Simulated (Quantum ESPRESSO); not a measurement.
**Carriers in Cd2SeS (invented, CuAu-ordered zincblende type)**

Aim: where do the bands of Cd2SeS (invented, CuAu-ordered zincblende type) have their extrema, how heavy are electrons and holes, and what Seebeck coefficient follows?

Program: Quantum ESPRESSO 7.5. Level of theory: DFT PBE, scalar-relativistic, plane waves, GBRV ultrasoft pseudopotentials. Results are calculated unless marked as measured.

## (1) The structure

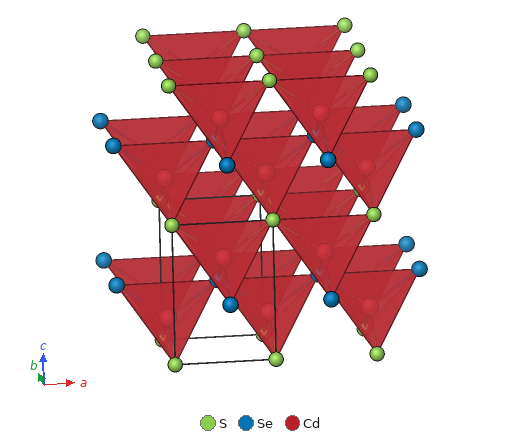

The cell as given, slightly off an axis (sulfur green, selenium blue, cadmium red). 2×2×2 cells are drawn. Some periodic images of atoms are drawn too.

Structure file:

```cif
data_structure
_symmetry_space_group_name_H-M 'P-4m2'
_symmetry_Int_Tables_number 115
_cell_length_a 4.2376
_cell_length_b 4.2376
_cell_length_c 5.9929
_cell_angle_alpha 90.000
_cell_angle_beta 90.000
_cell_angle_gamma 90.000
_cell_volume 107.62
loop_
_atom_site_label
_atom_site_type_symbol
_atom_site_symmetry_multiplicity
_atom_site_Wyckoff_symbol
_atom_site_fract_x
_atom_site_fract_y
_atom_site_fract_z
_atom_site_occupancy
S1 S 1 a 0.00000 0.00000 0.00000 1
Se1 Se 1 c 0.50000 0.50000 0.50000 1
Cd1 Cd 2 g 0.00000 0.50000 0.25000 1
```

## (2) A first look on a coarse mesh

A coarse mesh with broad smearing shows cheaply whether there is a gap and how far the cell is from rest. The later settings follow from it.

probe.in reads:

```
&CONTROL
  calculation = 'scf'
  prefix      = 'x'
  outdir      = './tmp'
  pseudo_dir  = './pseudo'
  tprnfor     = .true.
  tstress     = .true.
  verbosity   = 'high'
/
&SYSTEM
  ibrav       = 0
  nat         = 4
  ntyp        = 3
  ecutwfc     = 40.0
  ecutrho     = 240.0
  occupations = 'smearing'
  smearing    = 'gaussian'
  degauss     = 0.01
/
&ELECTRONS
  conv_thr         = 1.0d-07
  mixing_beta      = 0.7
  electron_maxstep = 100
/
ATOMIC_SPECIES
 S      32.0600  S.upf
 Se     78.9710  Se.upf
 Cd    112.4140  Cd.upf
CELL_PARAMETERS angstrom
     4.237620000    0.000000000    0.000000000
     0.000000000    4.237620000    0.000000000
     0.000000000    0.000000000    5.992900000
ATOMIC_POSITIONS crystal
 S      0.000000000   0.000000000   0.000000000
 Se     0.500000000   0.500000000   0.500000000
 Cd     0.000000000   0.500000000   0.250000000
 Cd     0.500000000   0.000000000   0.750000000
K_POINTS automatic
 4 4 4 0 0 0
```

Launch:

```bash
> OMP_NUM_THREADS=1 mpirun -n 4 pw.x -nk 4 -in probe.in > probe.out
```

Output:

```text
Program PWSCF v.7.5

     This program is part of the open-source Quantum ESPRESSO suite
     for quantum simulation of materials; please cite
         "P. Giannozzi et al., J. Phys.:Condens. Matter 21 395502 (2009);
         "P. Giannozzi et al., J. Phys.:Condens. Matter 29 465901 (2017);
         "P. Giannozzi et al., J. Chem. Phys. 152 154105 (2020);
     in publications or presentations arising from this work. More details at

     Message from routine setup:
     using ibrav=0 with symmetry is DISCOURAGED, use correct ibrav instead

     G-vector sticks info
     --------------------
     sticks:   dense  smooth     PW     G-vecs:    dense   smooth      PW
     Sum        1225     805    241                45695    24729    4129

     Using Slab Decomposition

     bravais-lattice index     =            0
     lattice parameter (alat)  =       8.0079  a.u.
     unit-cell volume          =     726.2358 (a.u.)^3
     number of atoms/cell      =            4
     number of atomic types    =            3
     number of electrons       =        36.00
     number of Kohn-Sham states=           22
     kinetic-energy cutoff     =      40.0000  Ry
     charge density cutoff     =     240.0000  Ry
     scf convergence threshold =      1.0E-07
     mixing beta               =       0.7000
     number of iterations used =            8  plain     mixing
     Exchange-correlation= SLA  PW   PBE  PBE
                           (   1   4   3   4   0   0   0)

     celldm(1)=   8.007941  celldm(2)=   0.000000  celldm(3)=   0.000000
     celldm(4)=   0.000000  celldm(5)=   0.000000  celldm(6)=   0.000000

     crystal axes: (cart. coord. in units of alat)
               a(1) = (   1.000000   0.000000   0.000000 )
               a(2) = (   0.000000   1.000000   0.000000 )
               a(3) = (   0.000000   0.000000   1.414214 )

     reciprocal axes: (cart. coord. in units 2 pi/alat)
               b(1) = (  1.000000  0.000000  0.000000 )
               b(2) = (  0.000000  1.000000  0.000000 )
               b(3) = (  0.000000  0.000000  0.707107 )

     PseudoPot. # 1 for S  read from file:
     ./pseudo/S.upf
     Pseudo is Ultrasoft + core correction, Zval =  6.0
     Using radial grid of  907 points,  6 beta functions with:
                l(1) =   0
                l(2) =   0
                l(3) =   1
                l(4) =   1
                l(5) =   2
                l(6) =   2
     Q(r) pseudized with  8 coefficients,  rinner =    1.300   1.300   1.300
                                                       1.300   1.300

     PseudoPot. # 2 for Se read from file:
     ./pseudo/Se.upf
     Pseudo is Ultrasoft + core correction, Zval =  6.0
     Using radial grid of  877 points,  6 beta functions with:
                l(1) =   0
                l(2) =   0
                l(3) =   1
                l(4) =   1
                l(5) =   2
                l(6) =   2
     Q(r) pseudized with  8 coefficients,  rinner =    1.300   1.300   1.300
                                                       1.300   1.300

     PseudoPot. # 3 for Cd read from file:
     ./pseudo/Cd.upf
     Pseudo is Ultrasoft + core correction, Zval = 12.0
     Using radial grid of  889 points,  6 beta functions with:
                l(1) =   0
                l(2) =   0
                l(3) =   1
                l(4) =   1
                l(5) =   2
                l(6) =   2
     Q(r) pseudized with  6 coefficients,  rinner =    1.000   1.000   1.000
                                                       1.000   1.000

     atomic species   valence    mass     pseudopotential
     S                 6.00    32.06000     S ( 1.00)
     Se                6.00    78.97100     Se( 1.00)
     Cd               12.00   112.41400     Cd( 1.00)

      8 Sym. Ops. (no inversion) found

                                    s                        frac. trans.

      isym =  1     identity

 cryst.   s( 1) = (     1          0          0      )
                  (     0          1          0      )
                  (     0          0          1      )

 cart.    s( 1) = (  1.0000000  0.0000000  0.0000000 )
                  (  0.0000000  1.0000000  0.0000000 )
                  (  0.0000000  0.0000000  1.0000000 )

      isym =  2     180 deg rotation - cart. axis [0,0,1]

 cryst.   s( 2) = (    -1          0          0      )
                  (     0         -1          0      )
                  (     0          0          1      )

 cart.    s( 2) = ( -1.0000000  0.0000000  0.0000000 )
                  (  0.0000000 -1.0000000  0.0000000 )
                  (  0.0000000  0.0000000  1.0000000 )

      isym =  3     180 deg rotation - cart. axis [1,1,0]

 cryst.   s( 3) = (     0          1          0      )
                  (     1          0          0      )
                  (     0          0         -1      )

 cart.    s( 3) = (  0.0000000  1.0000000  0.0000000 )
                  (  1.0000000  0.0000000  0.0000000 )
                  (  0.0000000  0.0000000 -1.0000000 )

      isym =  4     180 deg rotation - cart. axis [1,-1,0]

 cryst.   s( 4) = (     0         -1          0      )
                  (    -1          0          0      )
                  (     0          0         -1      )

 cart.    s( 4) = (  0.0000000 -1.0000000  0.0000000 )
                  ( -1.0000000  0.0000000  0.0000000 )
                  (  0.0000000  0.0000000 -1.0000000 )

      isym =  5     inv. 180 deg rotation - cart. axis [0,1,0]

 cryst.   s( 5) = (     1          0          0      )
[...]
cart.    s( 5) = (  1.0000000  0.0000000  0.0000000 )
[...]
isym =  6     inv. 180 deg rotation - cart. axis [1,0,0]

 cryst.   s( 6) = (    -1          0          0      )
[...]
cart.    s( 6) = ( -1.0000000  0.0000000  0.0000000 )
[...]
isym =  7     inv.  90 deg rotation - cart. axis [0,0,-1]

 cryst.   s( 7) = (     0          1          0      )
                  (    -1          0          0      )
                  (     0          0         -1      )

 cart.    s( 7) = (  0.0000000 -1.0000000  0.0000000 )
                  (  1.0000000  0.0000000  0.0000000 )
                  (  0.0000000  0.0000000 -1.0000000 )

      isym =  8     inv.  90 deg rotation - cart. axis [0,0,1]

 cryst.   s( 8) = (     0         -1          0      )
                  (     1          0          0      )
                  (     0          0         -1      )

 cart.    s( 8) = (  0.0000000  1.0000000  0.0000000 )
                  ( -1.0000000  0.0000000  0.0000000 )
[...]
4.4297   4.6258   8.4980   8.5507  11.3568  11.5489

     occupation numbers
[...]
1.0000   1.0000   0.0000   0.0000   0.0000   0.0000

          k = 0.0000-0.5000-0.3536 (  3076 PWs)   bands (ev):

[...]
occupation numbers
[...]
k = 0.2500 0.2500 0.0000 (  3087 PWs)   bands (ev):

[...]
occupation numbers
[...]
k = 0.2500 0.2500 0.1768 (  3106 PWs)   bands (ev):

[...]
occupation numbers
[...]
k = 0.2500 0.2500-0.3536 (  3108 PWs)   bands (ev):

[...]
occupation numbers
[...]
k = 0.2500-0.5000 0.0000 (  3106 PWs)   bands (ev):

[...]
occupation numbers
[...]
k = 0.2500-0.5000 0.1768 (  3114 PWs)   bands (ev):

[...]
occupation numbers
[...]
k = 0.2500-0.5000-0.3536 (  3112 PWs)   bands (ev):

[...]
occupation numbers
[...]
k =-0.5000-0.5000 0.0000 (  3144 PWs)   bands (ev):

[...]
occupation numbers
[...]
1.0000   1.0000   0.0000   0.0000   0.0000   0.0000

          k =-0.5000-0.5000 0.1768 (  3100 PWs)   bands (ev):

    -6.8894  -6.3444  -2.3125  -2.3125  -2.2997  -2.2297  -2.1945  -2.1945
    -2.0581  -2.0581  -1.6485  -1.6425   1.3388   1.3388   3.2391   3.2693
     3.2747   3.2747   9.2118   9.4667   9.7651   9.7651

     occupation numbers
     1.0000   1.0000   1.0000   1.0000   1.0000   1.0000   1.0000   1.0000
     1.0000   1.0000   1.0000   1.0000   1.0000   1.0000   1.0000   1.0000
     1.0000   1.0000   0.0000   0.0000   0.0000   0.0000

          k =-0.5000-0.5000-0.3536 (  3128 PWs)   bands (ev):

    -6.8899  -6.3451  -2.3327  -2.3110  -2.3110  -2.2667  -2.1460  -2.1460
    -2.0972  -2.0972  -1.5805  -1.5733   1.3797   1.3797   3.0593   3.1060
     3.1089   3.1089  10.3343  10.3663  10.3663  10.8542

     occupation numbers
     1.0000   1.0000   1.0000   1.0000   1.0000   1.0000   1.0000   1.0000
     1.0000   1.0000   1.0000   1.0000   1.0000   1.0000   1.0000   1.0000
     1.0000   1.0000   0.0000   0.0000   0.0000   0.0000

     the Fermi energy is     5.6827 ev

!    total energy              =    -297.32564550 Ry
     estimated scf accuracy    <       0.00000008 Ry
     smearing contrib. (-TS)   =      -0.00000005 Ry
     internal energy E=F+TS    =    -297.32564545 Ry

     The total energy is F=E-TS. E is the sum of the following terms:
     one-electron contribution =     -81.30588001 Ry
     hartree contribution      =      67.10895423 Ry
     xc contribution           =    -116.99026551 Ry
     ewald contribution        =    -166.13845417 Ry

     convergence has been achieved in   8 iterations

     negative rho (up, down):  4.008E-02 0.000E+00

     Forces acting on atoms (cartesian axes, Ry/au):

     atom    1 type  1   force =     0.00000000    0.00000000    0.00000000
     atom    2 type  2   force =     0.00000000    0.00000000    0.00000000
     atom    3 type  3   force =     0.00000000    0.00000000   -0.02435107
     atom    4 type  3   force =     0.00000000    0.00000000    0.02435107
     The non-local contrib.  to forces
     atom    1 type  1   force =     0.00000000    0.00000000    0.00000000
     atom    2 type  2   force =     0.00000000    0.00000000    0.00000000
     atom    3 type  3   force =     0.00000000    0.00000000   -0.02654416
     atom    4 type  3   force =     0.00000000    0.00000000    0.02654416
     The ionic contribution  to forces
     atom    1 type  1   force =    -0.00000000   -0.00000000   -0.00000000
     atom    2 type  2   force =    -0.00000000   -0.00000000    0.00000000
     atom    3 type  3   force =    -0.00000000   -0.00000000    0.00000000
     atom    4 type  3   force =    -0.00000000    0.00000000    0.00000000
     The local contribution  to forces
     atom    1 type  1   force =     0.00000000    0.00000000   -0.00000000
     atom    2 type  2   force =     0.00000000    0.00000000   -0.00000000
     atom    3 type  3   force =    -0.00000000    0.00000000   -0.00252018
     atom    4 type  3   force =     0.00000000    0.00000000    0.00252018
     The core correction contribution to forces
[...]
The Hubbard contrib.    to forces
     atom    1 type  1   force =     0.00000000    0.00000000    0.00000000
     atom    2 type  2   force =     0.00000000    0.00000000    0.00000000
     atom    3 type  3   force =     0.00000000    0.00000000    0.00000000
     atom    4 type  3   force =     0.00000000    0.00000000    0.00000000
     The SCF correction term to forces
     atom    1 type  1   force =    -0.00000000    0.00000000    0.00000000
     atom    2 type  2   force =    -0.00000000    0.00000000   -0.00000000
     atom    3 type  3   force =     0.00000000   -0.00000000   -0.00001010
     atom    4 type  3   force =     0.00000000    0.00000000    0.00001010

     Total force =     0.034438     Total SCF correction =     0.000014

     Computing stress (Cartesian axis) and pressure

     negative rho (up, down):  4.008E-02 0.000E+00
          total   stress  (Ry/bohr**3)                   (kbar)     P=       22.07
   0.00015529  -0.00000000   0.00000000           22.84       -0.00        0.00
  -0.00000000   0.00015529   0.00000000           -0.00       22.84        0.00
   0.00000000   0.00000000   0.00013945            0.00        0.00       20.51

     kinetic stress (kbar)   9411.41     -0.00      0.00
                               -0.00   9411.41      0.00
                                0.00      0.00   9406.32

     local   stress (kbar)    242.26     -0.00      0.00
                               -0.00    242.26      0.00
                                0.00      0.00    248.94

     nonloc. stress (kbar)    714.52     -0.00      0.00
                               -0.00    714.52      0.00
                                0.00      0.00    711.45

     hartree stress (kbar)   4531.51     -0.00     -0.00
                               -0.00   4531.51      0.00
                               -0.00      0.00   4530.45

     exc-cor stress (kbar)  12223.53     -0.00      0.00
                               -0.00  12223.53      0.00
                                0.00      0.00  12223.41

     corecor stress (kbar) -15882.82     -0.00     -0.00
                               -0.00 -15882.82     -0.00
                               -0.00     -0.00 -15882.48

     ewald   stress (kbar) -11217.57      0.00      0.00
                                0.00 -11217.57      0.00
                                0.00      0.00 -11217.57

     hubbard stress (kbar)      0.00      0.00      0.00
                                0.00      0.00      0.00
                                0.00      0.00      0.00

     DFT-D   stress (kbar)      0.00      0.00      0.00
[...]
XDM     stress (kbar)      0.00      0.00      0.00
[...]
dft-nl  stress (kbar)      0.00      0.00      0.00
                                0.00      0.00      0.00
                                0.00      0.00      0.00

     TS-vdW  stress (kbar)      0.00      0.00      0.00
                                0.00      0.00      0.00
                                0.00      0.00      0.00

     MDB     stress (kbar)      0.00      0.00      0.00
                                0.00      0.00      0.00
                                0.00      0.00      0.00

     3D-RISM stress (kbar)      0.00      0.00      0.00
                                0.00      0.00      0.00
                                0.00      0.00      0.00

     Writing all to output data dir ./tmp/x.save/ :
     XML data file, charge density, pseudopotentials, collected wavefunctions

   JOB DONE.
```

Elapsed: 8 s, on 4 MPI ranks of AMD EPYC 9R14 (Zen 4), shared host; peak memory 0.11 GiB; 30 s of CPU time.

A gap read on the k-mesh alone can miss the band edges.

Numbers from this step:

```
free energy                  : -4045.3215 eV
energy per atom              : -1011.3304 eV
volume per atom              : 26.90 Å³
pressure                     : 2.206 GPa
gap on the ground-state mesh : 0.7978 eV
```

Force by atom:

```csv
atom,x (eV/Å),y (eV/Å),z (eV/Å),size
S1,0.000,0.000,0.000,0.000
Se2,0.000,0.000,0.000,0.000
Cd3,0.000,0.000,-0.626,0.626
Cd4,0.000,0.000,0.626,0.626
```

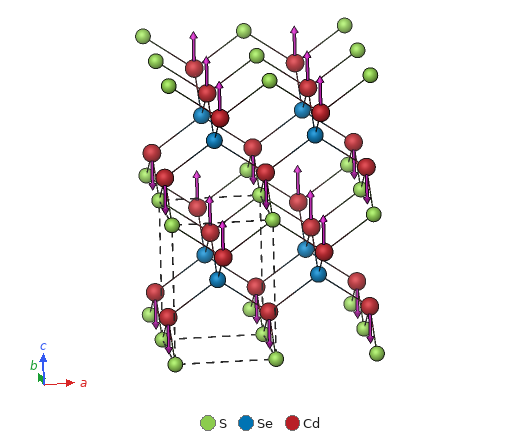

Force as arrows, the longest 0.626 eV/Å. 2×2×2 cells are drawn. Some periodic images of atoms are drawn too.

The cell starts compressed (2.2 GPa), and the mesh shows a gap of 0.80 eV.

(Continued in part 2 of 7.)

[Launcher and loader lines and one remark on files are left out of these logs.]

[Logs are printed without paths, hosts, clocks, repeated set-up lines and the standing remarks that a program may print on its own settings, such as how far it seeks lower states.]

[Hosts, paths, dates, database ids (printed as entryN), source tags and the programs' standing remarks are cut or masked in the printed files.]
